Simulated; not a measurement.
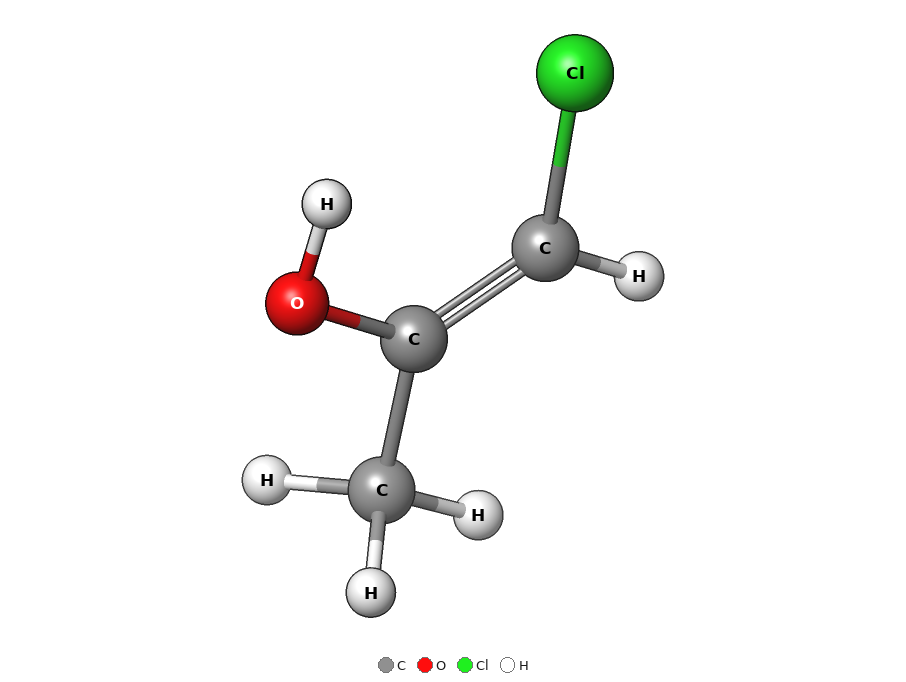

The picture shows a molecular structure as a ball-and-stick model. Multiple sticks mark multiple bonds (one Kekulé form).

The computed structure is the end point of a PBE0-D4/def2-TZVP optimisation.

**Which formula does it have?**

C3H5ClO, 10 atoms: 3 carbon, 5 hydrogen, 1 chlorine and 1 oxygen.

**How many sets of symmetry-equivalent atoms are there?**

9: 1 C, 1 C, 1 O, 1 C, 1 Cl, 2 H, 1 H, 1 H, 1 H.

**Name some functional groups or characteristic bonds that it holds.**

Among them: alkene, C–Cl bond.

**Describe its rings.**

It has no ring.

The parts below concern this one geometry. Atoms keep their numbers from picture to picture.

## Geometry

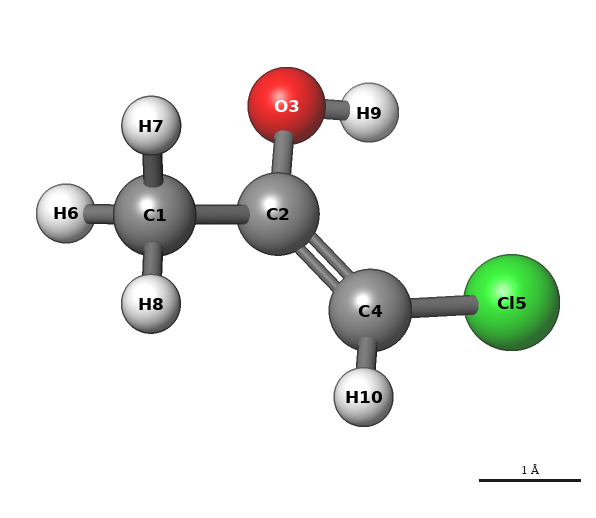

The atoms are numbered.

Which atoms are bonded, and how long are the bonds?

| bond | length (Å) | order |
| --- | --- | --- |
| C1–C2 | 1.484 | single |
| C1–H6 | 1.093 | single |
| C1–H7 | 1.093 | single |
| C1–H8 | 1.089 | single |
| C2–O3 | 1.346 | single |
| C2–C4 | 1.334 | double |
| O3–H9 | 0.968 | single |
| C4–Cl5 | 1.729 | single |
| C4–H10 | 1.078 | single |

## Vibrations

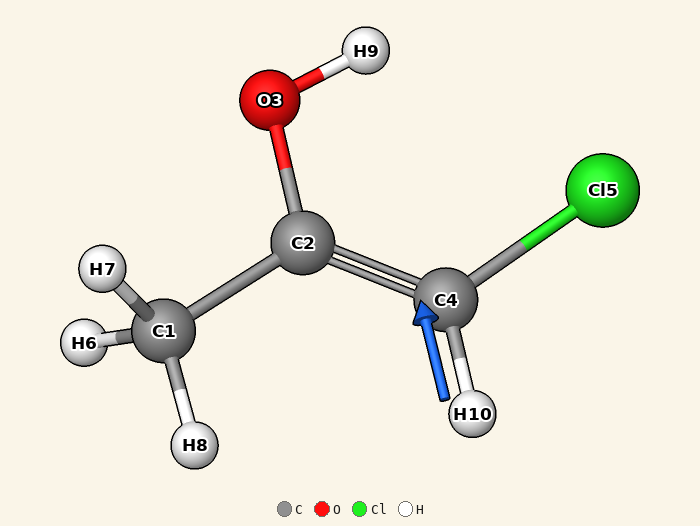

The arrows show one normal mode. Harmonic vibrations computed with RKS PBE0-D4/def2-TZVP at a stationary point of the same level.

**Describe the motion.**

Mostly C–H stretching.

**Estimate its harmonic wavenumber.**

3272 cm⁻¹; it is mode 23 of 24 counted from the lowest.

## Levels of theory compared

Program: an electronic-structure code.

Compare HOMO–LUMO gap (eV), dipole (D), HOMO energy (eV) at these levels: B3LYP-D4/def2-TZVPP; PBE-D4/def2-TZVPP; r2SCAN-D4/def2-TZVPP; ωB97M-V/def2-TZVPP.

```csv
level,HOMO–LUMO gap (eV),dipole (D),HOMO energy (eV)
B3LYP-D4/def2-TZVPP,6.71,1.16,−6.34
PBE-D4/def2-TZVPP,4.98,1.07,−5.35
r2SCAN-D4/def2-TZVPP,5.42,1.20,−5.56
ωB97M-V/def2-TZVPP,11.42,1.19,−8.73
```

## Thermal motion

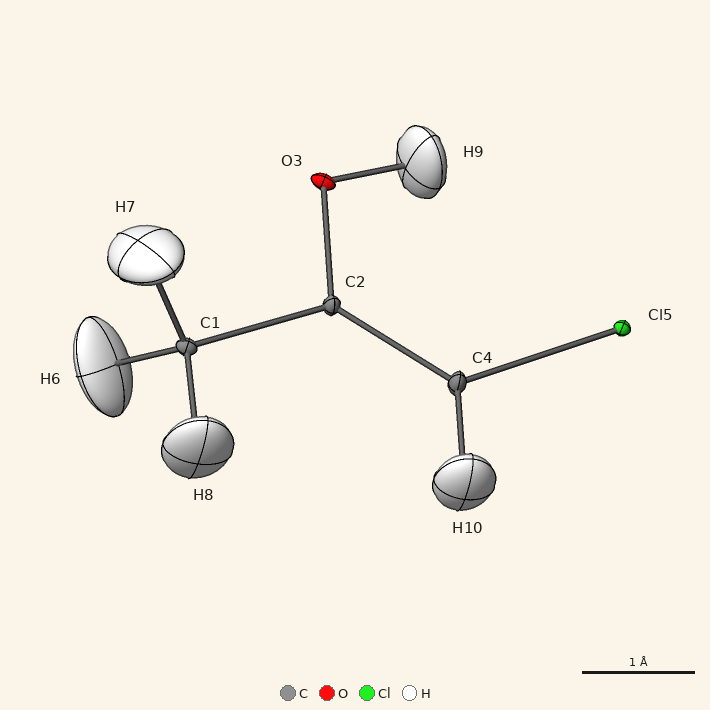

Displacement ellipsoids at the 50 % level, enlarged 1.5 times, from the internal vibrations of the free molecule (harmonic, no overall translation or rotation; no half-axis is drawn under 0.075 Å). Vibrations computed with RKS PBE0-D4/def2-TZVP. Temperature: 0 K (zero-point motion alone).

**Which atom moves most?**

H6, H7, with U_eq = 0.0213 Å².

**Does H6 move more along its bond or across it?**

Across it: the root-mean-square amplitude is 0.080 Å along the bond and up to 0.198 Å across, since bending and torsion are softer than stretching.

Give the displacement parameters, one line for each set of equivalent atoms.

```csv
atom,U_eq (Å²),rms amplitudes (Å)
C1,0.0014,"0.035, 0.037, 0.041"
C2,0.0015,"0.033, 0.036, 0.047"
O3,0.0013,"0.024, 0.033, 0.049"
C4,0.0020,"0.034, 0.042, 0.057"
Cl5,0.00049,"0.017, 0.018, 0.029"
"H6, H7",0.0213,"0.079, 0.136, 0.198"
H8,0.0190,"0.078, 0.136, 0.180"
H9,0.0178,"0.075, 0.131, 0.175"
H10,0.0151,"0.081, 0.119, 0.157"
```

## Charges

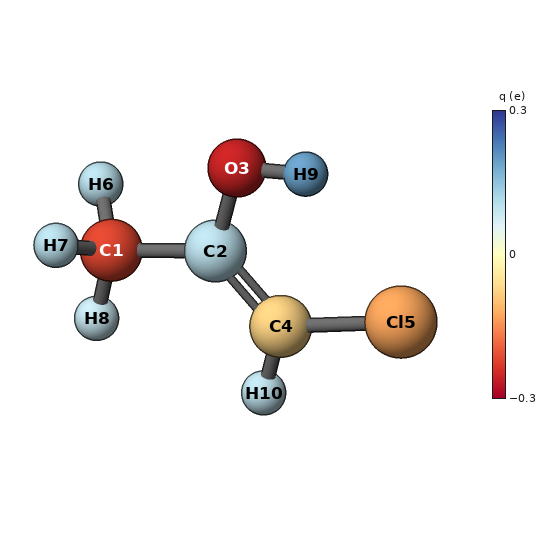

Atoms are coloured by their Mulliken charges. Properties computed with RKS PBE-D4/def2-TZVPP.

**Which atom carries the highest charge (most positive or least negative)?**

H9 (0.19 e).

**And the lowest?**

O3 (−0.25 e).

Give the Mulliken charges atom by atom.

| atom | value (e) |
| --- | --- |
| C1 | −0.21 |
| C2 | 0.10 |
| O3 | −0.25 |
| C4 | −0.07 |
| Cl5 | −0.12 |
| H6 | 0.10 |
| H7 | 0.10 |
| H8 | 0.08 |
| H9 | 0.19 |
| H10 | 0.10 |

Mulliken values depend strongly on the basis set and can even reverse the polarity of a bond.

Wall-clock times with 10 atoms in the input: PBE-D4/def2-TZVPP single point, 1.6 s; r2SCAN-D4/def2-TZVPP single point, 2.5 s; B3LYP-D4/def2-TZVPP single point, 2.9 s; wB97M-V/def2-TZVPP single point, 6 s; PBE0-D4/def2-TZVP relaxation, 14 s; PBE0-D4/def2-TZVP vibrational analysis, 89 s. They ran on 4 threads of Intel Xeon 6975P-C. This isn't a like-for-like benchmark. The hosts were shared, and the program was a development build.
